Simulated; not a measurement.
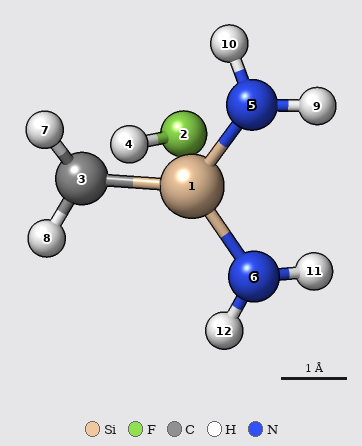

The starting structure (ball-and-stick view, seen at a tilt; atoms are numbered from 1 in the order of the input).

**Molecular dynamics, with input and output: CH$_{7}$FN$_{2}$Si (part 1 of 2)**

The run: molecular dynamics of CH$_{7}$FN$_{2}$Si. Method and program: RKS B3LYP/cc-pVDZ.

It belongs to a series of runs on one base structure; here: dynamics from the highest image of the converged band. Figures and captions count atoms from 1; the log counts them from 0 in places.

### The input
```yaml
crystal:
  periodic: [false, false, false]
  atoms:
    - { symbol: Si, position_ang: [-0.252652, 0.230968, -0.142287] }
    - { symbol: F, position_ang: [1.343047, -1.305372, 0.955706] }
    - { symbol: C, position_ang: [1.059367, 0.073675, -1.28331] }
    - { symbol: H, position_ang: [1.544134, -0.893043, 0.041156] }
    - { symbol: "N", position_ang: [-0.32985, 1.444832, 1.060804] }
    - { symbol: "N", position_ang: [-1.677268, -0.723097, -0.117076] }
    - { symbol: H, position_ang: [1.683782, 0.953062, -1.477206] }
    - { symbol: H, position_ang: [0.898917, -0.566775, -2.158279] }
    - { symbol: H, position_ang: [-0.97268, 1.36227, 1.84269] }
    - { symbol: H, position_ang: [0.52664, 1.916333, 1.337114] }
    - { symbol: H, position_ang: [-2.051283, -1.051194, 0.770434] }
    - { symbol: H, position_ang: [-1.772153, -1.441758, -0.829945] }
basis:
  gaussian: { orbitals: cc-pVDZ }
hamiltonian:
  xc: b3lyp
md:
  timestep: 0.5
  n_steps: 134
  ensemble: nve
  temperature: 300.0
  initial_velocities: maxwell_boltzmann
  seed: 9552
```

Command:
```bash
dft run input.yaml --threads 2 --pin off --max-ram 3072MiB --backend cpu --events-out ev --progress --plain --runs-dir out
```

### What the program printed
```
Engine: dft, x86_64-unknown-linux-gnu
Functional definition: B3LYP
  parameter a0 = 0.2
  parameter ax = 0.72
  parameter ac = 0.81
  exchange = (1 - a0 - ax)*slater_x + ax*b88_x + a0*exact_x
  correlation = (1 - ac)*vwn_rpa_c + ac*lyp_c
1177 factors; integrals over basis functions are off by at most 3.1e-4 eV
mean field evaluation 1: about -14710.9088 eV, gradient 8.7e1 eV
mean field evaluation 2: about -14699.1703 eV, gradient 1.1e2 eV
mean field evaluation 4: about -14726.4530 eV, gradient 4.1e0 eV
mean field evaluation 8: about -14726.5099 eV, gradient 4.2e-2 eV
mean field evaluation 16: about -14726.5099 eV, gradient 1.6e-5 eV
mean field -14726.50994137 eV, -541.1892583585 hartree, gradient 1.6e-5 eV, S^2 0.000000; 0 other end points of the search recorded, 0 dependent functions left out
the calculation of the forces begins
reference -14726.51019002 eV, -541.1892674961 hartree; 25, 25 occupied and 84, 84 virtual orbitals, 1177 factors
md step     0: t =     0.00 fs  T =   300.0 K  F+E_penalty+E_count = -14726.50994137 eV  E_kin = 0.387780 eV  conserved = -14726.12216138 eV  (26 SCF iters)
these checks for a lower state are left out or cut short: starts, cluster_reference, orbital_swaps, neighbouring_geometries, increment
1177 factors; integrals over basis functions are off by at most 3.0e-4 eV
mean field -14726.49572991 eV, -541.1887360967 hartree, gradient 1.2e-5 eV, S^2 0.000000; 0 other end points of the search recorded, 0 dependent functions left out
the calculation of the forces begins
reference -14726.49597921 eV, -541.1887452586 hartree; 25, 25 occupied and 84, 84 virtual orbitals, 1177 factors
md step     1: t =     0.50 fs  T =   289.4 K  F+E_penalty+E_count = -14726.49572991 eV  E_kin = 0.374030 eV  conserved = -14726.12169963 eV  (29 SCF iters)
[... from here on the SCF iterations and repeated set-up lines of each step are left out, up to the last step ...]
md step     2: t =     1.00 fs  T =   261.5 K  F+E_penalty+E_count = -14726.45883472 eV  E_kin = 0.338021 eV  conserved = -14726.12081352 eV  (29 SCF iters)
md step     3: t =     1.50 fs  T =   226.6 K  F+E_penalty+E_count = -14726.41273987 eV  E_kin = 0.292861 eV  conserved = -14726.11987890 eV  (30 SCF iters)
md step     4: t =     2.00 fs  T =   195.6 K  F+E_penalty+E_count = -14726.37197997 eV  E_kin = 0.252776 eV  conserved = -14726.11920373 eV  (30 SCF iters)
md step     5: t =     2.50 fs  T =   176.6 K  F+E_penalty+E_count = -14726.34719353 eV  E_kin = 0.228229 eV  conserved = -14726.11896429 eV  (31 SCF iters)
md step     6: t =     3.00 fs  T =   172.5 K  F+E_penalty+E_count = -14726.34221954 eV  E_kin = 0.223029 eV  conserved = -14726.11919022 eV  (30 SCF iters)
md step     7: t =     3.50 fs  T =   180.8 K  F+E_penalty+E_count = -14726.35354267 eV  E_kin = 0.233756 eV  conserved = -14726.11978716 eV  (30 SCF iters)
md step     8: t =     4.00 fs  T =   194.4 K  F+E_penalty+E_count = -14726.37179315 eV  E_kin = 0.251223 eV  conserved = -14726.12057010 eV  (30 SCF iters)
md step     9: t =     4.50 fs  T =   203.9 K  F+E_penalty+E_count = -14726.38478529 eV  E_kin = 0.263501 eV  conserved = -14726.12128472 eV  (30 SCF iters)
md step    10: t =     5.00 fs  T =   201.2 K  F+E_penalty+E_count = -14726.38167518 eV  E_kin = 0.260044 eV  conserved = -14726.12163157 eV  (30 SCF iters)
md step    11: t =     5.50 fs  T =   182.8 K  F+E_penalty+E_count = -14726.35767613 eV  E_kin = 0.236320 eV  conserved = -14726.12135604 eV  (30 SCF iters)
md step    12: t =     6.00 fs  T =   152.7 K  F+E_penalty+E_count = -14726.31777943 eV  E_kin = 0.197339 eV  conserved = -14726.12044028 eV  (30 SCF iters)
md step    13: t =     6.50 fs  T =   121.7 K  F+E_penalty+E_count = -14726.27660746 eV  E_kin = 0.157330 eV  conserved = -14726.11927736 eV  (30 SCF iters)
md step    14: t =     7.00 fs  T =   103.3 K  F+E_penalty+E_count = -14726.25213868 eV  E_kin = 0.133587 eV  conserved = -14726.11855140 eV  (30 SCF iters)
md step    15: t =     7.50 fs  T =   105.7 K  F+E_penalty+E_count = -14726.25543705 eV  E_kin = 0.136691 eV  conserved = -14726.11874571 eV  (30 SCF iters)
md step    16: t =     8.00 fs  T =   126.8 K  F+E_penalty+E_count = -14726.28356222 eV  E_kin = 0.163841 eV  conserved = -14726.11972152 eV  (30 SCF iters)
md step    17: t =     8.50 fs  T =   155.3 K  F+E_penalty+E_count = -14726.32159742 eV  E_kin = 0.200744 eV  conserved = -14726.12085327 eV  (27 SCF iters)
md step    18: t =     9.00 fs  T =   178.2 K  F+E_penalty+E_count = -14726.35190432 eV  E_kin = 0.230359 eV  conserved = -14726.12154565 eV  (29 SCF iters)
md step    19: t =     9.50 fs  T =   187.0 K  F+E_penalty+E_count = -14726.36324174 eV  E_kin = 0.241668 eV  conserved = -14726.12157403 eV  (30 SCF iters)
md step    20: t =    10.00 fs  T =   180.6 K  F+E_penalty+E_count = -14726.35453821 eV  E_kin = 0.233472 eV  conserved = -14726.12106659 eV  (29 SCF iters)
md step    21: t =    10.50 fs  T =   164.7 K  F+E_penalty+E_count = -14726.33321908 eV  E_kin = 0.212896 eV  conserved = -14726.12032281 eV  (29 SCF iters)
md step    22: t =    11.00 fs  T =   147.8 K  F+E_penalty+E_count = -14726.31065450 eV  E_kin = 0.191000 eV  conserved = -14726.11965423 eV  (29 SCF iters)
md step    23: t =    11.50 fs  T =   137.7 K  F+E_penalty+E_count = -14726.29724350 eV  E_kin = 0.177957 eV  conserved = -14726.11928603 eV  (31 SCF iters)
md step    24: t =    12.00 fs  T =   138.8 K  F+E_penalty+E_count = -14726.29878239 eV  E_kin = 0.179471 eV  conserved = -14726.11931119 eV  (30 SCF iters)
md step    25: t =    12.50 fs  T =   151.0 K  F+E_penalty+E_count = -14726.31490513 eV  E_kin = 0.195209 eV  conserved = -14726.11969595 eV  (30 SCF iters)
md step    26: t =    13.00 fs  T =   169.6 K  F+E_penalty+E_count = -14726.33957280 eV  E_kin = 0.219257 eV  conserved = -14726.12031629 eV  (30 SCF iters)
md step    27: t =    13.50 fs  T =   187.3 K  F+E_penalty+E_count = -14726.36309456 eV  E_kin = 0.242109 eV  conserved = -14726.12098567 eV  (29 SCF iters)
md step    28: t =    14.00 fs  T =   196.3 K  F+E_penalty+E_count = -14726.37522096 eV  E_kin = 0.253759 eV  conserved = -14726.12146219 eV  (29 SCF iters)
md step    29: t =    14.50 fs  T =   191.5 K  F+E_penalty+E_count = -14726.36904731 eV  E_kin = 0.247561 eV  conserved = -14726.12148585 eV  (30 SCF iters)
md step    30: t =    15.00 fs  T =   173.3 K  F+E_penalty+E_count = -14726.34494574 eV  E_kin = 0.224026 eV  conserved = -14726.12091947 eV  (30 SCF iters)
md step    31: t =    15.50 fs  T =   148.8 K  F+E_penalty+E_count = -14726.31232275 eV  E_kin = 0.192370 eV  conserved = -14726.11995243 eV  (30 SCF iters)
md step    32: t =    16.00 fs  T =   129.4 K  F+E_penalty+E_count = -14726.28634363 eV  E_kin = 0.167205 eV  conserved = -14726.11913902 eV  (30 SCF iters)
md step    33: t =    16.50 fs  T =   124.1 K  F+E_penalty+E_count = -14726.27947267 eV  E_kin = 0.160426 eV  conserved = -14726.11904617 eV  (30 SCF iters)
md step    34: t =    17.00 fs  T =   134.1 K  F+E_penalty+E_count = -14726.29314173 eV  E_kin = 0.173393 eV  conserved = -14726.11974840 eV  (30 SCF iters)
md step    35: t =    17.50 fs  T =   151.6 K  F+E_penalty+E_count = -14726.31669485 eV  E_kin = 0.195953 eV  conserved = -14726.12074191 eV  (30 SCF iters)
md step    36: t =    18.00 fs  T =   165.1 K  F+E_penalty+E_count = -14726.33478153 eV  E_kin = 0.213390 eV  conserved = -14726.12139157 eV  (27 SCF iters)
md step    37: t =    18.50 fs  T =   166.7 K  F+E_penalty+E_count = -14726.33691206 eV  E_kin = 0.215522 eV  conserved = -14726.12139041 eV  (30 SCF iters)
md step    38: t =    19.00 fs  T =   155.9 K  F+E_penalty+E_count = -14726.32238477 eV  E_kin = 0.201532 eV  conserved = -14726.12085278 eV  (31 SCF iters)
md step    39: t =    19.50 fs  T =   138.3 K  F+E_penalty+E_count = -14726.29887756 eV  E_kin = 0.178752 eV  conserved = -14726.12012586 eV  (30 SCF iters)
md step    40: t =    20.00 fs  T =   122.0 K  F+E_penalty+E_count = -14726.27729406 eV  E_kin = 0.157739 eV  conserved = -14726.11955461 eV  (30 SCF iters)
md step    41: t =    20.50 fs  T =   113.8 K  F+E_penalty+E_count = -14726.26642381 eV  E_kin = 0.147092 eV  conserved = -14726.11933141 eV  (30 SCF iters)
md step    42: t =    21.00 fs  T =   116.3 K  F+E_penalty+E_count = -14726.26981475 eV  E_kin = 0.150350 eV  conserved = -14726.11946524 eV  (30 SCF iters)
md step    43: t =    21.50 fs  T =   128.1 K  F+E_penalty+E_count = -14726.28544411 eV  E_kin = 0.165596 eV  conserved = -14726.11984820 eV  (31 SCF iters)
md step    44: t =    22.00 fs  T =   144.6 K  F+E_penalty+E_count = -14726.30728772 eV  E_kin = 0.186942 eV  conserved = -14726.12034540 eV  (30 SCF iters)
md step    45: t =    22.50 fs  T =   159.9 K  F+E_penalty+E_count = -14726.32747289 eV  E_kin = 0.206637 eV  conserved = -14726.12083555 eV  (29 SCF iters)
md step    46: t =    23.00 fs  T =   168.0 K  F+E_penalty+E_count = -14726.33836030 eV  E_kin = 0.217172 eV  conserved = -14726.12118875 eV  (29 SCF iters)
md step    47: t =    23.50 fs  T =   165.2 K  F+E_penalty+E_count = -14726.33475155 eV  E_kin = 0.213508 eV  conserved = -14726.12124351 eV  (30 SCF iters)
md step    48: t =    24.00 fs  T =   151.3 K  F+E_penalty+E_count = -14726.31639939 eV  E_kin = 0.195534 eV  conserved = -14726.12086552 eV  (30 SCF iters)
md step    49: t =    24.50 fs  T =   131.3 K  F+E_penalty+E_count = -14726.28982678 eV  E_kin = 0.169722 eV  conserved = -14726.12010452 eV  (30 SCF iters)
md step    50: t =    25.00 fs  T =   114.4 K  F+E_penalty+E_count = -14726.26718862 eV  E_kin = 0.147876 eV  conserved = -14726.11931241 eV  (30 SCF iters)
md step    51: t =    25.50 fs  T =   109.6 K  F+E_penalty+E_count = -14726.26071928 eV  E_kin = 0.141720 eV  conserved = -14726.11899943 eV  (30 SCF iters)
md step    52: t =    26.00 fs  T =   120.4 K  F+E_penalty+E_count = -14726.27512661 eV  E_kin = 0.155692 eV  conserved = -14726.11943451 eV  (30 SCF iters)
md step    53: t =    26.50 fs  T =   141.8 K  F+E_penalty+E_count = -14726.30370515 eV  E_kin = 0.183326 eV  conserved = -14726.12037895 eV  (30 SCF iters)
md step    54: t =    27.00 fs  T =   163.0 K  F+E_penalty+E_count = -14726.33191219 eV  E_kin = 0.210649 eV  conserved = -14726.12126325 eV  (27 SCF iters)
md step    55: t =    27.50 fs  T =   173.5 K  F+E_penalty+E_count = -14726.34589717 eV  E_kin = 0.224289 eV  conserved = -14726.12160821 eV  (29 SCF iters)
md step    56: t =    28.00 fs  T =   169.1 K  F+E_penalty+E_count = -14726.33986619 eV  E_kin = 0.218572 eV  conserved = -14726.12129455 eV  (29 SCF iters)
md step    57: t =    28.50 fs  T =   152.8 K  F+E_penalty+E_count = -14726.31812359 eV  E_kin = 0.197574 eV  conserved = -14726.12054985 eV  (29 SCF iters)
md step    58: t =    29.00 fs  T =   133.1 K  F+E_penalty+E_count = -14726.29178689 eV  E_kin = 0.172029 eV  conserved = -14726.11975819 eV  (29 SCF iters)
md step    59: t =    29.50 fs  T =   118.9 K  F+E_penalty+E_count = -14726.27295047 eV  E_kin = 0.153703 eV  conserved = -14726.11924777 eV  (30 SCF iters)
md step    60: t =    30.00 fs  T =   116.4 K  F+E_penalty+E_count = -14726.26956435 eV  E_kin = 0.150403 eV  conserved = -14726.11916170 eV  (30 SCF iters)
md step    61: t =    30.50 fs  T =   126.6 K  F+E_penalty+E_count = -14726.28306484 eV  E_kin = 0.163606 eV  conserved = -14726.11945849 eV  (31 SCF iters)
md step    62: t =    31.00 fs  T =   146.1 K  F+E_penalty+E_count = -14726.30885995 eV  E_kin = 0.188861 eV  conserved = -14726.11999857 eV  (30 SCF iters)
md step    63: t =    31.50 fs  T =   168.5 K  F+E_penalty+E_count = -14726.33846445 eV  E_kin = 0.217842 eV  conserved = -14726.12062280 eV  (30 SCF iters)
md step    64: t =    32.00 fs  T =   186.4 K  F+E_penalty+E_count = -14726.36210812 eV  E_kin = 0.240939 eV  conserved = -14726.12116930 eV  (31 SCF iters)
md step    65: t =    32.50 fs  T =   193.4 K  F+E_penalty+E_count = -14726.37146308 eV  E_kin = 0.250009 eV  conserved = -14726.12145439 eV  (30 SCF iters)
md step    66: t =    33.00 fs  T =   186.7 K  F+E_penalty+E_count = -14726.36260065 eV  E_kin = 0.241303 eV  conserved = -14726.12129814 eV  (30 SCF iters)
md step    67: t =    33.50 fs  T =   168.6 K  F+E_penalty+E_count = -14726.33863731 eV  E_kin = 0.217988 eV  conserved = -14726.12064958 eV  (30 SCF iters)
md step    68: t =    34.00 fs  T =   147.3 K  F+E_penalty+E_count = -14726.31016620 eV  E_kin = 0.190420 eV  conserved = -14726.11974647 eV  (30 SCF iters)
md step    69: t =    34.50 fs  T =   133.2 K  F+E_penalty+E_count = -14726.29131429 eV  E_kin = 0.172218 eV  conserved = -14726.11909660 eV  (30 SCF iters)
md step    70: t =    35.00 fs  T =   133.8 K  F+E_penalty+E_count = -14726.29203146 eV  E_kin = 0.172886 eV  conserved = -14726.11914559 eV  (31 SCF iters)
md step    71: t =    35.50 fs  T =   148.3 K  F+E_penalty+E_count = -14726.31154333 eV  E_kin = 0.191653 eV  conserved = -14726.11989005 eV  (30 SCF iters)
md step    72: t =    36.00 fs  T =   168.3 K  F+E_penalty+E_count = -14726.33845923 eV  E_kin = 0.217599 eV  conserved = -14726.12086046 eV  (29 SCF iters)
md step    73: t =    36.50 fs  T =   182.8 K  F+E_penalty+E_count = -14726.35777618 eV  E_kin = 0.236287 eV  conserved = -14726.12148869 eV  (27 SCF iters)
md step    74: t =    37.00 fs  T =   184.1 K  F+E_penalty+E_count = -14726.35948479 eV  E_kin = 0.238000 eV  conserved = -14726.12148509 eV  (30 SCF iters)
md step    75: t =    37.50 fs  T =   171.9 K  F+E_penalty+E_count = -14726.34314250 eV  E_kin = 0.222192 eV  conserved = -14726.12095082 eV  (30 SCF iters)
md step    76: t =    38.00 fs  T =   151.9 K  F+E_penalty+E_count = -14726.31654576 eV  E_kin = 0.196311 eV  conserved = -14726.12023517 eV  (30 SCF iters)
md step    77: t =    38.50 fs  T =   132.2 K  F+E_penalty+E_count = -14726.29052841 eV  E_kin = 0.170843 eV  conserved = -14726.11968536 eV  (30 SCF iters)
md step    78: t =    39.00 fs  T =   119.3 K  F+E_penalty+E_count = -14726.27362369 eV  E_kin = 0.154158 eV  conserved = -14726.11946540 eV  (30 SCF iters)
md step    79: t =    39.50 fs  T =   115.9 K  F+E_penalty+E_count = -14726.26936373 eV  E_kin = 0.149815 eV  conserved = -14726.11954893 eV  (30 SCF iters)
md step    80: t =    40.00 fs  T =   121.2 K  F+E_penalty+E_count = -14726.27647210 eV  E_kin = 0.156641 eV  conserved = -14726.11983129 eV  (30 SCF iters)
md step    81: t =    40.50 fs  T =   131.7 K  F+E_penalty+E_count = -14726.29041327 eV  E_kin = 0.170194 eV  conserved = -14726.12021926 eV  (30 SCF iters)
md step    82: t =    41.00 fs  T =   142.6 K  F+E_penalty+E_count = -14726.30497313 eV  E_kin = 0.184347 eV  conserved = -14726.12062575 eV  (30 SCF iters)
md step    83: t =    41.50 fs  T =   149.2 K  F+E_penalty+E_count = -14726.31382616 eV  E_kin = 0.192904 eV  conserved = -14726.12092187 eV  (30 SCF iters)
md step    84: t =    42.00 fs  T =   148.3 K  F+E_penalty+E_count = -14726.31265288 eV  E_kin = 0.191712 eV  conserved = -14726.12094102 eV  (30 SCF iters)
md step    85: t =    42.50 fs  T =   140.0 K  F+E_penalty+E_count = -14726.30161384 eV  E_kin = 0.181026 eV  conserved = -14726.12058785 eV  (30 SCF iters)
md step    86: t =    43.00 fs  T =   128.9 K  F+E_penalty+E_count = -14726.28654473 eV  E_kin = 0.166557 eV  conserved = -14726.11998761 eV  (30 SCF iters)
md step    87: t =    43.50 fs  T =   121.7 K  F+E_penalty+E_count = -14726.27681488 eV  E_kin = 0.157315 eV  conserved = -14726.11949959 eV  (30 SCF iters)
md step    88: t =    44.00 fs  T =   124.1 K  F+E_penalty+E_count = -14726.27986709 eV  E_kin = 0.160384 eV  conserved = -14726.11948357 eV  (30 SCF iters)
md step    89: t =    44.50 fs  T =   136.1 K  F+E_penalty+E_count = -14726.29592905 eV  E_kin = 0.175940 eV  conserved = -14726.11998936 eV  (30 SCF iters)
md step    90: t =    45.00 fs  T =   152.1 K  F+E_penalty+E_count = -14726.31732695 eV  E_kin = 0.196633 eV  conserved = -14726.12069349 eV  (30 SCF iters)
md step    91: t =    45.50 fs  T =   164.1 K  F+E_penalty+E_count = -14726.33329562 eV  E_kin = 0.212146 eV  conserved = -14726.12114979 eV  (29 SCF iters)
md step    92: t =    46.00 fs  T =   166.8 K  F+E_penalty+E_count = -14726.33667726 eV  E_kin = 0.215572 eV  conserved = -14726.12110519 eV  (26 SCF iters)
md step    93: t =    46.50 fs  T =   160.3 K  F+E_penalty+E_count = -14726.32781846 eV  E_kin = 0.207178 eV  conserved = -14726.12064008 eV  (30 SCF iters)
md step    94: t =    47.00 fs  T =   149.6 K  F+E_penalty+E_count = -14726.31348897 eV  E_kin = 0.193418 eV  conserved = -14726.12007141 eV  (31 SCF iters)
md step    95: t =    47.50 fs  T =   141.2 K  F+E_penalty+E_count = -14726.30219826 eV  E_kin = 0.182484 eV  conserved = -14726.11971403 eV  (30 SCF iters)
md step    96: t =    48.00 fs  T =   139.0 K  F+E_penalty+E_count = -14726.29942289 eV  E_kin = 0.179735 eV  conserved = -14726.11968778 eV  (30 SCF iters)
md step    97: t =    48.50 fs  T =   143.7 K  F+E_penalty+E_count = -14726.30564498 eV  E_kin = 0.185739 eV  conserved = -14726.11990574 eV  (30 SCF iters)
md step    98: t =    49.00 fs  T =   152.6 K  F+E_penalty+E_count = -14726.31748520 eV  E_kin = 0.197277 eV  conserved = -14726.12020839 eV  (30 SCF iters)
md step    99: t =    49.50 fs  T =   162.1 K  F+E_penalty+E_count = -14726.33006889 eV  E_kin = 0.209582 eV  conserved = -14726.12048736 eV  (30 SCF iters)
md step   100: t =    50.00 fs  T =   168.7 K  F+E_penalty+E_count = -14726.33880301 eV  E_kin = 0.218101 eV  conserved = -14726.12070204 eV  (30 SCF iters)
md step   101: t =    50.50 fs  T =   169.7 K  F+E_penalty+E_count = -14726.34021636 eV  E_kin = 0.219397 eV  conserved = -14726.12081891 eV  (30 SCF iters)
md step   102: t =    51.00 fs  T =   163.9 K  F+E_penalty+E_count = -14726.33263741 eV  E_kin = 0.211873 eV  conserved = -14726.12076452 eV  (30 SCF iters)
md step   103: t =    51.50 fs  T =   152.3 K  F+E_penalty+E_count = -14726.31729697 eV  E_kin = 0.196830 eV  conserved = -14726.12046740 eV  (31 SCF iters)
md step   104: t =    52.00 fs  T =   138.7 K  F+E_penalty+E_count = -14726.29920558 eV  E_kin = 0.179228 eV  conserved = -14726.11997709 eV  (30 SCF iters)
md step   105: t =    52.50 fs  T =   128.9 K  F+E_penalty+E_count = -14726.28612571 eV  E_kin = 0.166585 eV  conserved = -14726.11954061 eV  (30 SCF iters)
md step   106: t =    53.00 fs  T =   127.8 K  F+E_penalty+E_count = -14726.28472195 eV  E_kin = 0.165238 eV  conserved = -14726.11948415 eV  (30 SCF iters)
md step   107: t =    53.50 fs  T =   136.0 K  F+E_penalty+E_count = -14726.29575858 eV  E_kin = 0.175822 eV  conserved = -14726.11993691 eV  (31 SCF iters)
md step   108: t =    54.00 fs  T =   148.3 K  F+E_penalty+E_count = -14726.31231963 eV  E_kin = 0.191653 eV  conserved = -14726.12066625 eV  (31 SCF iters)
md step   109: t =    54.50 fs  T =   156.4 K  F+E_penalty+E_count = -14726.32334877 eV  E_kin = 0.202130 eV  conserved = -14726.12121868 eV  (30 SCF iters)
```

Timing: the B3LYP/cc-pVDZ dynamics run behind this (12 atoms in its input) took 5.1 min on 2 threads of Intel Xeon Platinum 8488C (Sapphire Rapids), with a peak memory of 0.27 GiB. The host was shared with other jobs. The program was a development build.
